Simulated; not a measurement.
A series of calculations on Ge2H5Cl

### Relaxation

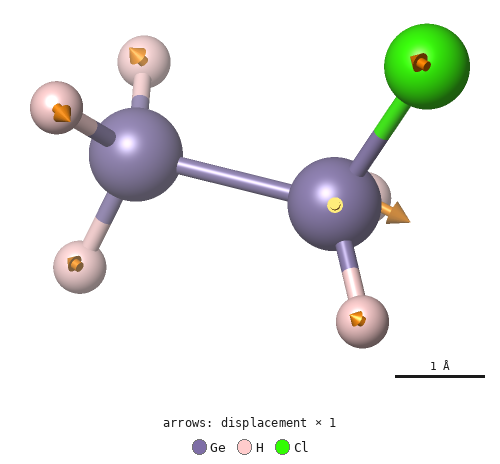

A relaxation of Ge2H5Cl. The starting structure is drawn; orange arrows show the displacements, at their true length. The two geometries are superimposed by the best rigid fit.

A ball-and-stick model, seen at a tilt.

The run was meant to prepare an end point of a later path (reaction) calculation, from a guessed geometry; whether the relaxed structure still is that end point isn't judged here.

These are results of RKS BHLYP-D4/def2-SVP, not measurements. Settings: no spin polarisation; force threshold 0.03 eV/Å; at most 50 steps.

**Atoms of which element are displaced furthest, and by how much?**

Hydrogen: up to 0.60 Å, against 0.28 Å for chlorine.

**What happened in the run?**

After 5 geometry steps the energy has fallen by 6.80 kcal/mol. Largest force component: 0.89 eV/Å at the start, 0.022 eV/Å at the end. The largest move after the best rigid fit is that of an H atom, 0.60 Å. Largest moves by element: H 0.60 Å, Cl 0.28 Å, Ge 0.16 Å. Among the contacts that change: Ge–Ge 2.388 → 2.425 Å, Cl–Ge 2.164 → 2.177 Å, Ge–H 1.522 → 1.530 Å. Bond angles that change, for instance: Ge–Ge–H 87.7° → 113.6°, Ge–Ge–Cl 114.1° → 105.6°, Ge–Ge–H 117.0° → 109.0°.

### Relaxation

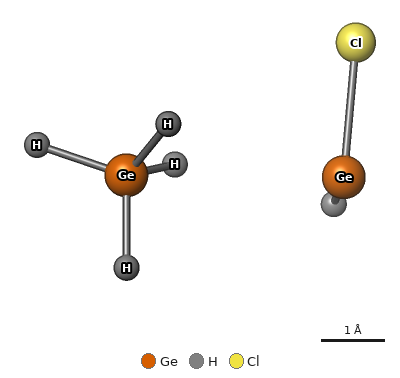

Starting structure of Ge2H5Cl. The picture is a ball-and-stick view, seen at a tilt.

The run was meant to prepare an end point of a later path (reaction) calculation, from a guessed geometry; whether the relaxed structure still is that end point isn't judged here.

These are results of RKS BHLYP-D4/def2-SVP, not measurements.

The input:
```yaml
crystal:
  periodic: [false, false, false]
  atoms:
    - { symbol: Ge, position_ang: [-1.092475, 0.445632, -0.031522] }
    - { symbol: Ge, position_ang: [1.657068, -0.068998, 2.238039] }
    - { symbol: H, position_ang: [0.526022, -0.893438, 2.847372] }
    - { symbol: H, position_ang: [3.01131, -0.699162, 2.56242] }
    - { symbol: H, position_ang: [1.600517, 1.366154, 2.760228] }
    - { symbol: H, position_ang: [1.506731, -0.040512, 0.700121] }
    - { symbol: H, position_ang: [-0.270054, 0.977943, -1.286275] }
    - { symbol: Cl, position_ang: [-1.257218, -1.634318, -0.727782] }
basis:
  gaussian: { orbitals: def2-SVP }
hamiltonian:
  xc: { name: BHLYP }
  dispersion: d4
relax:
  f_tol: 0.03
  max_steps: 50
```

Run as
```bash
dft run input.yaml --threads 2 --pin off --max-ram 3072MiB --backend cpu --events-out ev --progress --plain --runs-dir out
```

Q: What does the optimiser find from here?

A: H6 moves most after the best rigid fit: 1.65 Å. By element the largest moves are H 1.65 Å, Cl 0.84 Å, Ge 0.42 Å. Near-neighbour distances that change, for instance: Ge1–H6 2.744 → 2.078 Å, Ge1–Ge2 3.602 → 3.367 Å, Ge1–Cl8 2.200 → 2.230 Å, Ge2–H6 1.546 → 1.568 Å. Bond angles that change, for instance: H3–Ge2–H6 109.6° → 105.9°, H5–Ge2–H6 108.6° → 105.2°, H3–Ge2–H4 110.4° → 112.8°. The energy falls by 0.156 eV in 21 geometry steps. Largest force component: 0.11 eV/Å at the start, 0.0057 eV/Å at the end.

Final geometry:

```xyz
8

Ge   -0.8337    0.4399   -0.3666
Ge    1.3565   -0.0025    2.1515
H     0.6197   -0.9870    3.0489
H     2.2713   -0.6876    1.1506
H     2.1019    1.0546    2.9674
H     0.2448    0.7848    1.3755
H     0.5639    0.6240   -1.0981
Cl   -0.6426   -1.7730   -0.1667
```

The end point in the same view:

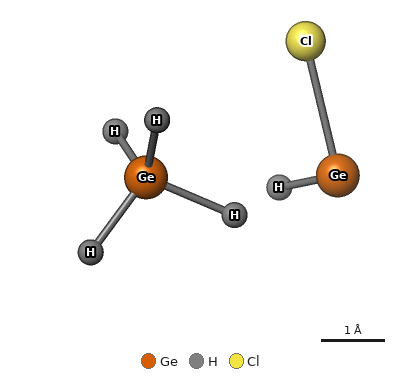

Limits of the set-up: the start holds two separate molecules, 2.7 Å apart at their closest, whose relative position is a soft coordinate.

### Path

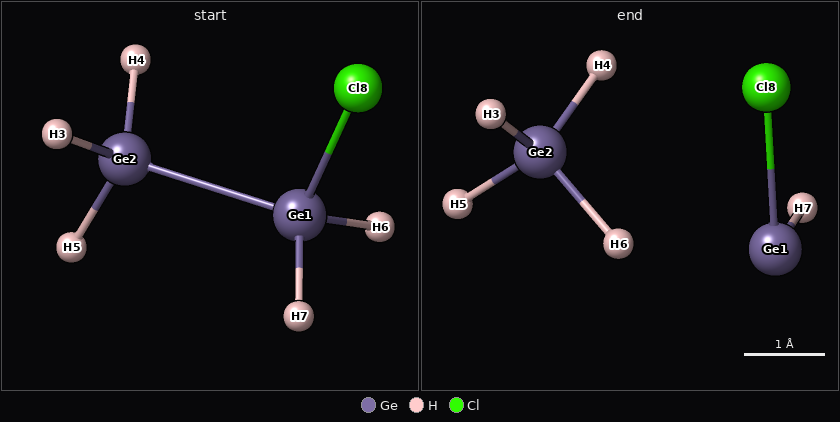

The two relaxed end points of a path for Ge₂H₅Cl. A ball-and-stick model, seen from a free direction.

Computed with an electronic-structure code, RKS BHLYP-D4/def2-SVP.

Set-up: 7 movable images; climbing image; force threshold 0.05 eV/Å; iteration limit 60.

Start:
```xyz
8

Ge    0.4263    0.0727   -0.0056
Ge    1.0999   -0.0167    2.3227
H    -0.1285   -0.3047    3.1856
H     2.1277   -1.1341    2.5041
H     1.7202    1.3186    2.7458
H     1.6018    0.1502   -0.9818
H    -0.5802    1.1829   -0.3130
Cl   -0.5852   -1.8157   -0.3951
```

End:
```xyz
8

Ge   -0.3554    0.2955   -0.7704
Ge    1.1455    0.1460    2.2393
H     0.0421   -0.4222    3.1207
H     2.0519   -0.9283    1.6629
H     1.9440    1.2300    2.9646
H     0.4173    0.8872    1.0653
H     1.1608    0.0305   -1.1617
Cl   -0.7243   -1.7854   -0.0582
```

Q: What barrier does the band find between them, and by what path?

A: The energy climbs by 203.6 kJ/mol to image 3 and then falls by 88.7 kJ/mol, so the end point sits at +115.0 kJ/mol. Breaking: Ge1–Ge2 (2.43 → 2.51 at the top → 3.37 Å), Ge1–H6 (1.53 → 1.72 at the top → 2.08 Å). Forming: Ge2–H6 (3.35 → 1.90 at the top → 1.57 Å). The band converged in 20 iterations, with a climbing image at the top.

Energies of the converged images:

```csv
image,path (Å),E (kJ/mol)
0,0.00,0.0
1,0.75,14.1
2,1.49,94.0
3,2.24,203.6
4,2.94,142.9
5,3.63,124.9
6,4.33,120.3
7,5.03,116.7
8,5.73,115.0
```

The geometry at the top of the path:

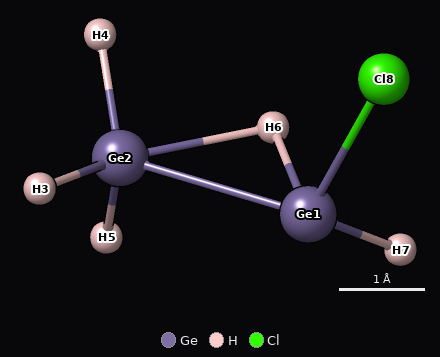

Wall-clock times: BHLYP-D4/def2-SVP relaxation (2 runs, 8 atoms), 21 to 72 s each; BHLYP-D4/def2-SVP vibrational analysis, 1.7 min; BHLYP-D4/def2-SVP path search (8 atoms), 7.5 min. They ran on 2 threads of Arm Neoverse V1. This isn't a like-for-like benchmark. The hosts were shared, and the program was a development build.
